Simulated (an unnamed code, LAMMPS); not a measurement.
# Glassy 85GeO2-15Li2O (mol %) (78 atoms): geometry optimisation, part 3 of 3

Aim: bring glassy 85GeO2-15Li2O (mol %) (78 atoms) to a nearby minimum of the energy and see what moves.

unnamed code; Kohn-Sham DFT, LDA, PAW (set soft_2), plane waves.

The cell: 22 Ge, 8 Li and 48 O. The quench rate of 1000 K/ps far exceeds what a furnace or splat quench reaches. The network of bonds at the start is that of the classical potential that made the cell. The Brillouin zone is sampled at Γ only, in a cell whose shortest periodic width is 10 Å.

So far, density (g/cm³): step 5 (distances and neighbours after relaxation) 3.53.

**6. Single point at the relaxed geometry**

One more single point at the end of the walk gives the fuller output and checks the residual forces.

File input.yaml:

```yaml
crystal:
  lattice:
    - [10.44088, 0.0, 0.0]
    - [0.0, 10.44088, 0.0]
    - [0.0, 0.0, 10.44088]
  atoms:
    - { symbol: Ge, position: [0.67344, 0.665, 0.36959] }
    - { symbol: Ge, position: [0.24173, 0.79231, 0.49407] }
    - { symbol: Ge, position: [0.05206, 0.17251, 0.7227] }
    - { symbol: Ge, position: [0.46647, 0.48226, 0.54279] }
    - { symbol: Ge, position: [0.21883, 0.64842, 0.02316] }
    - { symbol: Ge, position: [0.95837, 0.13319, 0.41833] }
    - { symbol: Ge, position: [0.38706, 0.92272, 0.98507] }
    - { symbol: Ge, position: [0.03766, 0.71045, 0.69191] }
    - { symbol: Ge, position: [0.4726, 0.60121, 0.84282] }
    - { symbol: Ge, position: [0.31722, 0.01519, 0.69954] }
    - { symbol: Ge, position: [0.96386, 0.68372, 0.39905] }
    - { symbol: Ge, position: [0.01243, 0.40695, 0.29576] }
    - { symbol: Ge, position: [0.55874, 0.18016, 0.59705] }
    - { symbol: Ge, position: [0.81958, 0.32425, 0.06218] }
    - { symbol: Ge, position: [0.55914, 0.48711, 0.1363] }
    - { symbol: Ge, position: [0.67433, 0.99043, 0.37336] }
    - { symbol: Ge, position: [0.01972, 0.10821, 0.12338] }
    - { symbol: Ge, position: [0.9679, 0.82899, 0.95588] }
    - { symbol: Ge, position: [0.03773, 0.44681, 0.87041] }
    - { symbol: Ge, position: [0.66263, 0.83253, 0.89995] }
    - { symbol: Ge, position: [0.75762, 0.12647, 0.82481] }
    - { symbol: Ge, position: [0.29306, 0.47244, 0.28471] }
    - { symbol: Li, position: [0.81187, 0.87181, 0.55894] }
    - { symbol: Li, position: [0.02784, 0.87771, 0.25093] }
    - { symbol: Li, position: [0.90987, 0.63095, 0.134] }
    - { symbol: Li, position: [0.28967, 0.19246, 0.15441] }
    - { symbol: Li, position: [0.25804, 0.16248, 0.93019] }
    - { symbol: Li, position: [0.73225, 0.4366, 0.48888] }
    - { symbol: Li, position: [0.35466, 0.75889, 0.23992] }
    - { symbol: Li, position: [0.58266, 0.0981, 0.07965] }
    - { symbol: O, position: [0.37327, 0.90965, 0.81576] }
    - { symbol: O, position: [0.19262, 0.70487, 0.63352] }
    - { symbol: O, position: [0.56845, 0.05454, 0.48978] }
    - { symbol: O, position: [0.88097, 0.1943, 0.14957] }
    - { symbol: O, position: [0.36924, 0.73844, 0.41113] }
    - { symbol: O, position: [0.55032, 0.87703, 0.01437] }
    - { symbol: O, position: [0.92503, 0.11459, 0.81432] }
    - { symbol: O, position: [0.42982, 0.40455, 0.20794] }
    - { symbol: O, position: [0.59322, 0.57521, 0.49108] }
    - { symbol: O, position: [0.14342, 0.18415, 0.05538] }
    - { symbol: O, position: [0.27266, 0.95002, 0.55592] }
    - { symbol: O, position: [0.01396, 0.84448, 0.79562] }
    - { symbol: O, position: [0.70543, 0.96495, 0.80416] }
    - { symbol: O, position: [0.18864, 0.09185, 0.77996] }
    - { symbol: O, position: [0.32788, 0.47088, 0.45026] }
    - { symbol: O, position: [0.16055, 0.48635, 0.976] }
    - { symbol: O, position: [0.05372, 0.70289, 0.02725] }
    - { symbol: O, position: [0.08915, 0.3315, 0.75716] }
    - { symbol: O, position: [0.69984, 0.20167, 0.68642] }
    - { symbol: O, position: [0.44465, 0.50524, 0.70732] }
    - { symbol: O, position: [0.92684, 0.73304, 0.56622] }
    - { symbol: O, position: [0.06106, 0.54283, 0.38166] }
    - { symbol: O, position: [0.68233, 0.82427, 0.42542] }
    - { symbol: O, position: [0.17413, 0.35289, 0.26651] }
    - { symbol: O, position: [0.81243, 0.5763, 0.40324] }
    - { symbol: O, position: [0.8072, 0.77616, 0.96824] }
    - { symbol: O, position: [0.04634, 0.06527, 0.29037] }
    - { symbol: O, position: [0.68175, 0.37657, 0.145] }
    - { symbol: O, position: [0.88833, 0.38501, 0.92014] }
    - { symbol: O, position: [0.42256, 0.14736, 0.68774] }
    - { symbol: O, position: [0.59378, 0.6309, 0.22222] }
    - { symbol: O, position: [0.90082, 0.75433, 0.26282] }
    - { symbol: O, position: [0.64271, 0.02653, 0.22333] }
    - { symbol: O, position: [0.9251, 0.44571, 0.15961] }
    - { symbol: O, position: [0.32417, 0.65863, 0.88889] }
    - { symbol: O, position: [0.98774, 0.57694, 0.77644] }
    - { symbol: O, position: [0.82702, 0.03199, 0.44968] }
    - { symbol: O, position: [0.99006, 0.95191, 0.06635] }
    - { symbol: O, position: [0.26861, 0.60744, 0.18508] }
    - { symbol: O, position: [0.04629, 0.13061, 0.56113] }
    - { symbol: O, position: [0.59374, 0.71256, 0.80366] }
    - { symbol: O, position: [0.10261, 0.79949, 0.39799] }
    - { symbol: O, position: [0.28631, 0.81802, 0.07169] }
    - { symbol: O, position: [0.92706, 0.29775, 0.39521] }
    - { symbol: O, position: [0.5528, 0.33379, 0.52655] }
    - { symbol: O, position: [0.71304, 0.20057, 0.96604] }
    - { symbol: O, position: [0.53485, 0.51528, 0.97382] }
    - { symbol: O, position: [0.38622, 0.0806, 0.03451] }
kpoints:
  mp_grid: { grid: [1, 1, 1] }
hamiltonian:
  xc: lda
scf:
  occupations: { method: fixed }
output:
  forces: true
  stress: true
  populations: intrinsic
  dos:
    method: { smearing: { sigma: 0.15 } }
    de: 0.1
    projected: { site_lists: { Ge: [Ge], Li: [Li], O: [O] } }
  eigenvalues: true
  write_density: true
  write_potential: true
  volumetric_format: npy
  elf: true
```

On the command line:

```bash
> dft run input.yaml --threads 4 --pin off --max-ram 8192MiB --backend cpu --events-out ev --progress --plain --runs-dir out
```

Numbers of over 12 decimals in the logs are rounded to 6 here.

Log:

```text
[...]
Crystal: 78 atoms, lattice volume = 1138.181 Å³
Basis set: ecut = 420 eV, 22143 PW (Γ)
Bands: 388, of which v1, the nominal top of the filled ones, is band 310 counted from 1 (309 counted from 0)
Symmetry: 1 space group operations
[...]
k-points: 1
[...]
SCF iter   1: F=—  HF=-121018.384473 eV  |F-HF|=—  |Δ(HF+E_count)|=         —  Δρ=1.41e-2  dr2=2.06e0  ethr=1.77e-3  ⟨swp⟩=5.0  Hψ=1258  notcnv=0  defer=75
[...]
SCF iter  10: F=-121017.757314 eV  HF=-121017.757314 eV  |F-HF|=2.47e-8  |Δ(HF+E_count)|=   1.91e-7  Δρ=2.64e-6  dr2=7.64e-8  ethr=1.61e-11  ⟨swp⟩=16.0  Hψ=2905  notcnv=0
SCF 1 converged in 10 iterations: F = -121017.757314 eV  dr2 = 7.64e-8
[...]
SCF converged after 10 iterations
Free energy (F): -121017.757314 eV
[...]
Internal energy: -121017.757314 eV  (E = F + TS)
E sigma→0 (E₀):  -121017.757314 eV
Fermi energy:    3.264677 eV
[...]
--- Forces (eV/Å), atoms counted from 1 ---
  atom   1  Ge     0.02423062     0.00863237     0.00390551
  atom   2  Ge    -0.01890979    -0.00850946     0.00650000
  atom   3  Ge     0.00984547     0.03463584     0.00220504
  atom   4  Ge     0.00072849     0.01925245     0.00242266
  atom   5  Ge     0.00032450    -0.00161436     0.01405679
  atom   6  Ge     0.01784180     0.02545877    -0.00817386
  atom   7  Ge     0.00190916    -0.02395316     0.00033391
  atom   8  Ge    -0.03478550    -0.00911440    -0.03104524
  atom   9  Ge    -0.00605184     0.01336066     0.01116057
  atom  10  Ge    -0.00199108    -0.03263366    -0.01175475
  atom  11  Ge    -0.02570167    -0.01403553     0.02421563
  atom  12  Ge     0.01213930     0.01834927     0.00731044
  atom  13  Ge    -0.01321485    -0.00489417     0.00190037
  atom  14  Ge     0.02868543     0.02963602     0.00235386
[...]
atom  77  O      0.00361736    -0.01412975    -0.00779274
  atom  78  O     -0.01107381     0.00812138    -0.00252948
  max |Σ_I F_I| component: 1.62e-4 eV/Å
--- Stress (GPa, compression-positive) ---
       -4.281496      -1.640669      -0.613958
       -1.640669      -4.120821      -1.114196
       -0.613958      -1.114196      -4.693360
  P = ⅓ Tr σ = -4.3652 GPa (-43.652 kbar)
--- Band table (eV) ---
[...]
--- intrinsic populations: 78 sites ---
  site symbol       q [e]
     0     Ge     12.5110
     1     Ge     12.5537
     2     Ge     12.4670
[...]
77      O      7.0456
  spilling = 0.000000 (of n_electrons = 620.000000)
```

Run time: 22 s. Hardware: 4 threads of Arm Neoverse V1, shared host; peak memory 1.4 GiB; 83 s of CPU time.

Numbers from this run:

- free energy: -121017.7573 eV
- free energy per atom: -1551.5097 eV/atom
- SCF cycles: 10
- pressure: -4.365 GPa
- r.m.s. force component: 0.01323 eV/Å
- longest force: 0.05119 eV/Å
- Fermi energy: 3.265 eV
- gap (highest filled to lowest empty level): 1.843 eV

Intrinsic-atomic-orbital charges by element and coordination:

| element | coordination | atoms | mean charge (e) | spread | least | most |
| --- | --- | --- | --- | --- | --- | --- |
| Ge | all | 22 | 1.49 | 0.0384 | 1.40 | 1.55 |
| Ge | 4 | 19 | 1.5 | 0.0343 | 1.43 | 1.55 |
| Ge | 5 | 3 | 1.46 | 0.0409 | 1.40 | 1.49 |
| Li | all | 8 | 0.803 | 0.0154 | 0.784 | 0.826 |
| Li | 2 | 1 | 0.822 | 0 | 0.822 | 0.822 |
| Li | 3 | 6 | 0.802 | 0.0147 | 0.784 | 0.826 |
| Li | 4 | 1 | 0.787 | 0 | 0.787 | 0.787 |
| O | all | 48 | -0.819 | 0.0681 | -1.05 | -0.737 |
| O | 2 | 30 | -0.788 | 0.0413 | -0.952 | -0.737 |
| O | 3 | 17 | -0.859 | 0.0613 | -1.03 | -0.805 |
| O | 4 | 1 | -1.05 | 0 | -1.05 | -1.05 |

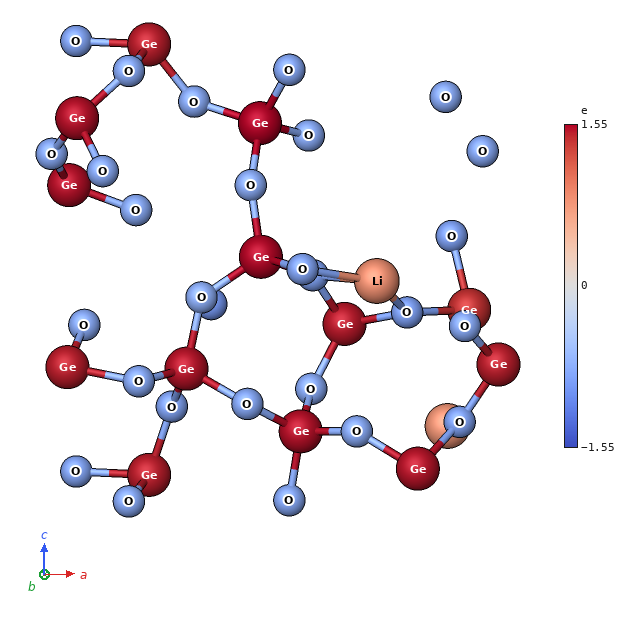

Atoms coloured by intrinsic-atomic-orbital charge. Drawn is a slice 5 Å thick, seen along the normal of the ac plane. Bonds to atoms that aren't drawn are left out.

Density of states as counts of states in windows of 1 eV (from the Fermi level), total and the larger projections:

| from (eV) | to (eV) | total | O p | Ge p | Ge s |
| --- | --- | --- | --- | --- | --- |
| -10 | -9 | 8.6 | 4.8 | 0.4 | 2.7 |
| -9 | -8 | 11.7 | 6.7 | 0.9 | 3.1 |
| -8 | -7 | 10.7 | 6.5 | 1.1 | 2.2 |
| -7 | -6 | 13.5 | 9.1 | 2.5 | 1.1 |
| -6 | -5 | 29.8 | 21.9 | 6.8 | 0.3 |
| -5 | -4 | 24.7 | 18.6 | 3.5 | 0.6 |
| -4 | -3 | 39.8 | 33.4 | 3.4 | 0.3 |
| -3 | -2 | 64.7 | 60.2 | 1.9 | 0.2 |
| -2 | -1 | 61.1 | 58.8 | 0.8 | 0.1 |
| -1 | 0 | 18.6 | 17.7 | 0.4 | 0.0 |
| 0 | 1 | 0.9 | 0.9 | 0.0 | 0.0 |
| 1 | 2 | 1.9 | 0.3 | 0.0 | 0.7 |
| 2 | 3 | 0.3 | 0.1 | 0.0 | 0.1 |
| 3 | 4 | 9.5 | 2.5 | 1.2 | 3.9 |
| 4 | 5 | 12.4 | 3.2 | 2.1 | 4.6 |

With fixed occupations the program's Fermi level is the highest filled level; weight inside the gap is the broadening of levels at its edges.

Between -26 and -10 eV lie 320 more states.

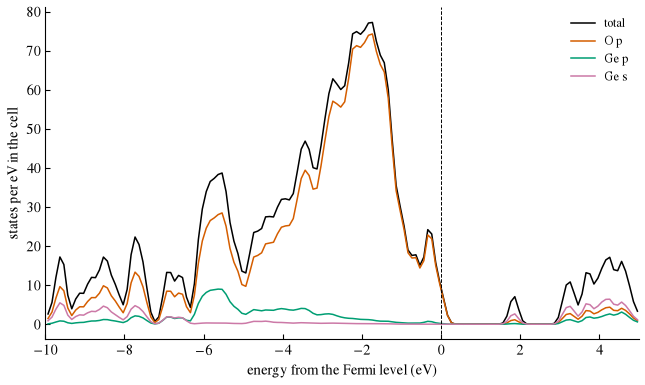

Total and projected density of states, with the broadening of the input.

The levels nearest the highest filled one (over half full), pooled over k-points and spins:

| level less the highest filled one (eV) | occupation |
| --- | --- |
| -0.583 | 2 |
| -0.358 | 2 |
| -0.314 | 2 |
| -0.280 | 2 |
| -0.178 | 2 |
| 0 | 2 |
| 1.84 | 0 |
| 3.16 | 0 |
| 3.32 | 0 |
| 3.66 | 0 |
| 3.74 | 0 |
| 3.97 | 0 |

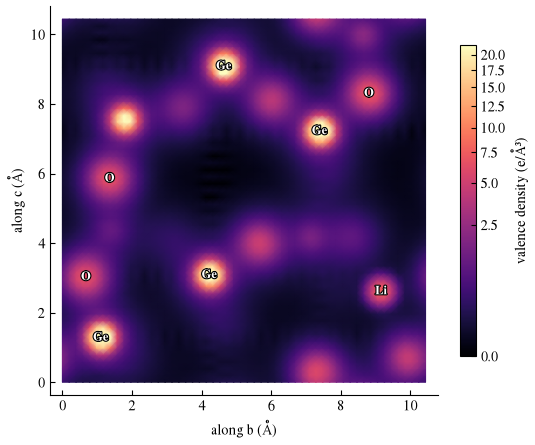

Valence density in the bc plane at fractional x = 0.028, with atoms of Ge and Li and O within 0.2 Å of it. It is the smooth field of the valence electrons, not physical close to the nuclei. The colour scale is stretched toward low values.

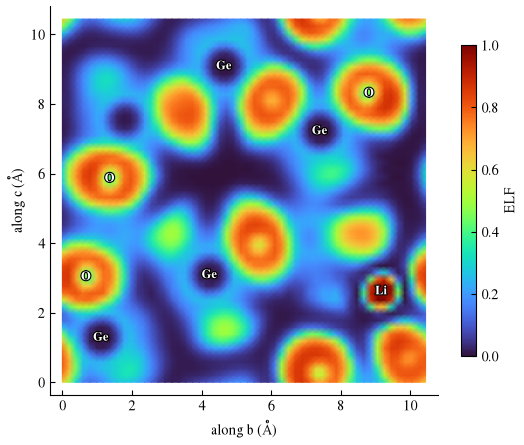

ELF in the bc plane at fractional x = 0.028, with atoms of Ge and Li and O within 0.2 Å of it. It is the smooth field of the valence electrons, not physical close to the nuclei.

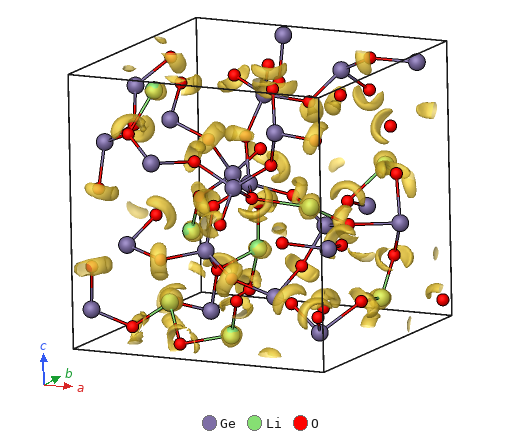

Surface of ELF = 0.85. Bonds to atoms that aren't drawn are left out.

Mean intrinsic-atomic-orbital charges: Ge +1.49, Li +0.80, O -0.82 e. The largest share in the top eV of filled states is O p (97 % of the projected weight), and in the lowest eV of empty states Ge s (38 % of the projected weight).

The surroundings of Ge14, which has 5 bonded neighbours where the commonest count for Ge is 4, nearest first, numbered as they follow in the input and with coordinates relative to it.

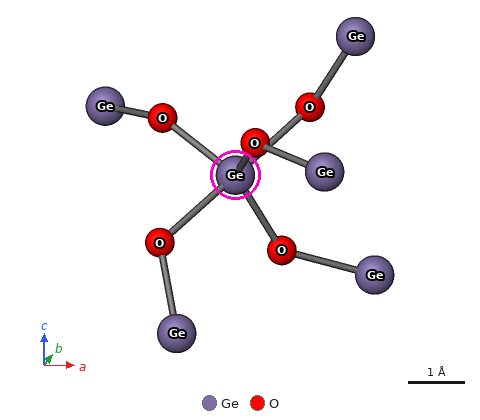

The atoms of the table, within 3.3 Å (arrows a, b, c point along x, y, z); some may hide others; the central atom is ringed.

| atom | x | y | z | distance (Å) | bonds | intrinsic-atomic-orbital charge (e) |
| --- | --- | --- | --- | --- | --- | --- |
| Ge14 | 0.00 | 0.00 | 0.00 | 0.00 | 5 | 1.49 |
| O34 | 0.64 | -1.36 | 0.91 | 1.76 | 2 | -0.77 |
| O58 | -1.44 | 0.55 | 0.86 | 1.77 | 2 | -0.77 |
| O59 | 0.72 | 0.63 | -1.48 | 1.77 | 2 | -0.77 |
| O64 | 1.10 | 1.27 | 1.02 | 1.96 | 3 | -0.84 |
| O76 | -1.11 | -1.29 | -1.00 | 1.98 | 3 | -0.82 |
| Ge17 | 2.09 | -2.26 | 0.64 | 3.14 | 4 | 1.45 |
| Ge12 | 2.01 | 0.86 | 2.44 | 3.28 | 4 | 1.48 |
| Ge21 | -0.65 | -2.06 | -2.48 | 3.29 | 4 | 1.49 |
| Ge19 | 2.28 | 1.28 | -2.00 | 3.29 | 4 | 1.51 |
| Ge15 | -2.72 | 1.70 | 0.77 | 3.30 | 4 | 1.51 |

The column of bonds counts only the pairs O-Ge within 2.27 Å, O-Li within 2.27 Å; other neighbours, such as metal atoms beside each other in a compound, aren't counted, and periodic images can show an atom twice.

**7. What came out**

```
energy change in the relaxation                  : -114.3 meV/atom
r.m.s. displacement                              : 0.552 Å
largest displacement                             : 1.28 Å
free energy per atom                             : -1551.5097 eV/atom
pressure                                         : -4.365 GPa
r.m.s. force component                           : 0.01323 eV/Å
gap (highest filled to lowest empty level) : 1.843 eV
wall time of the 3 DFT runs                      : 6.2 min
```

Relaxation lowers the energy by 114 meV/atom and moves atoms by 0.55 Å r.m.s.; the r.m.s. force component goes from 1.3 to 0.013 eV/Å, the pressure goes from -1.1 to -4.4 GPa, and the gap from 0.669 to 1.84 eV. By the final cutoffs 6 of 111 bonded pairs parted and 10 joined. First to last step the energy falls by 8.917 eV; the largest move, 1.28 Å, is that of Li24. The O-Li bonds change most in mean length: from 1.993 Å (spread 0.069) to 1.955 Å (spread 0.108), and their number from 21 to 24. With the cutoffs above, 86 % of Ge atoms have 4, 75 % of Li atoms have 3 and 62 % of O atoms have 2 bonded neighbours. 90 % of the oxygens bridge two formers (Ge) and 10 % are non-bridging. Between filled and empty levels lie 1.84 eV (at Γ alone); a local or semilocal functional tends to put such gaps too low. In a disordered cell it changes from sample to sample, and tail or defect levels can set it.

Caveats: The network of bonds at the start is that of the classical potential that made the cell; in DFT 6 of its 111 bonded pairs passed out of the cutoffs and 10 came within them. The pressure of -4.4 GPa shows the cell to be stretched for this functional.

[Logs are printed without paths, hosts, clocks, repeated set-up lines and the standing remarks that a program may print on its own settings, such as how far it seeks lower states.]

[Hosts, paths, dates, database ids (printed as entryN), source tags and the programs' standing remarks are cut or masked in the printed files.]
